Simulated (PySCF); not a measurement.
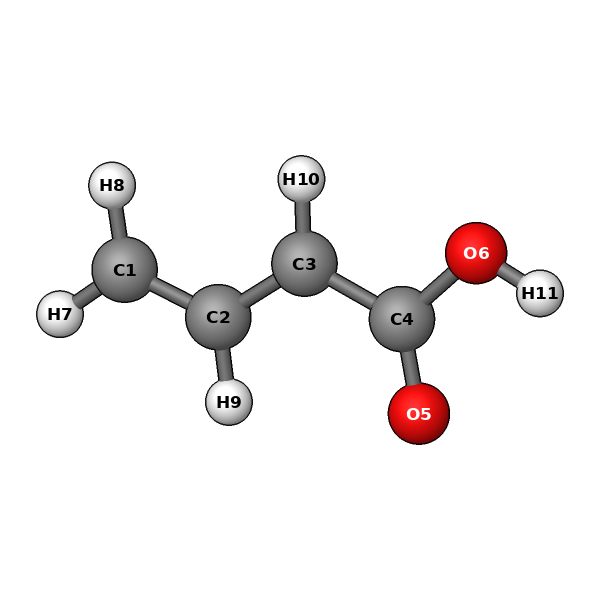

The questions are on Mulliken spin populations. Charge 0, doublet. The computed structure is the end point of a GFN2-xTB optimisation. No frequency run is at hand to confirm it as a minimum. Level of theory: UKS B3LYP, pcH-1 on C H O, non-relativistic (PySCF 2.14.0).

List the Mulliken spin populations.

```csv
atom,value (e)
C1,0.60
C2,−0.24
C3,0.62
C4,−0.05
O5,0.12
O6,0.02
H7,−0.03
H8,−0.03
H9,0.01
H10,−0.03
H11,0.00
```

Mulliken values depend strongly on the basis set.

Time and hardware: the PySCF run behind this (11 atoms in its input) took 24 s on one thread of Intel Xeon at 2.6 GHz, with a peak memory of 0.68 GiB. The host was shared with other jobs.
